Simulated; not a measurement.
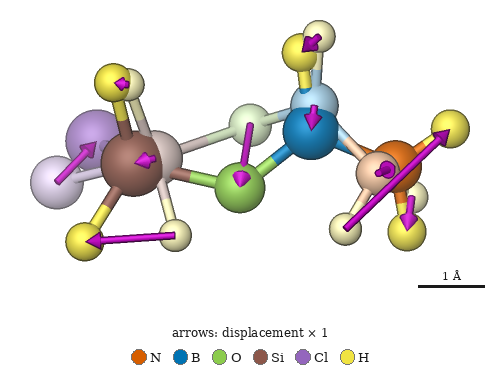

This is a relaxation of BSiNH₅OCl (coarse preliminary run). The starting structure is drawn faded, the final one solid; purple arrows show the displacements, at their true length. The two geometries are superimposed by the best rigid fit.

The picture is a ball-and-stick view, seen at a tilt.

The start comes from a force field.

Computed with RKS PBE-D4/def2-SVP.

Input file:
```yaml
crystal:
  periodic: [false, false, false]
  atoms:
    - {symbol: N, position_ang: [-0.216600, 1.253900, 1.533500]}
    - {symbol: B, position_ang: [-0.577500, -0.107400, 1.018500]}
    - {symbol: O, position_ang: [-1.015700, -0.318500, -0.383400]}
    - {symbol: Si, position_ang: [0.524500, -0.737700, -1.223900]}
    - {symbol: Cl, position_ang: [-0.025200, -1.139400, -3.239600]}
    - {symbol: H, position_ang: [0.529700, 1.681400, 0.950800]}
    - {symbol: H, position_ang: [-1.070600, 1.894000, 1.309500]}
    - {symbol: H, position_ang: [-0.539800, -0.991700, 1.773900]}
    - {symbol: H, position_ang: [1.425900, 0.373100, -1.126300]}
    - {symbol: H, position_ang: [1.048400, -1.958800, -0.610100]}
basis:
  gaussian: {orbitals: def2-SVP}
hamiltonian: {xc: pbe, dispersion: d4}
relax: {f_tol: 0.03, max_steps: 200}
```

Command:
```bash
dft run in.yaml --threads 4 --pin off --events-out ev --progress --plain --max-ram 10444MiB
```

**Which element moves most?**

Hydrogen: up to 2.34 Å, against 1.51 Å for oxygen.

**Describe the change and its energy.**

Over 29 accepted moves (33 points after the start) the energy falls by 2.044 eV. The largest force component goes from 3.5 to 0.0073 eV/Å. The line search rejected the trial steps at points 13, 16, 20, 32 of the run, counted from 0. The forces were under the threshold at step 31 (counted from 0), but the run went on from there. H6 moves most after the best rigid fit: 2.34 Å. By element the largest moves are H 2.34 Å, O 1.51 Å, Cl 0.95 Å, N 0.53 Å, B 0.42 Å, Si 0.37 Å. Some distances before and after: O3–Si4 1.804 → 1.669 Å, N1–B2 1.500 → 1.402 Å, B2–O3 1.484 → 1.390 Å, N1–H7 1.091 → 1.021 Å. Among the angles between lasting bonds that change: B2–O3–Si4 102.8° → 129.0°, B2–N1–H7 105.9° → 122.6°, H6–N1–H7 101.9° → 114.7°. Among other motions, groups turn about O3–Si4 by about 95°, B2–O3 by about 95°. The run took 44 s on 4 threads of Arm Neoverse V1, on a shared host.
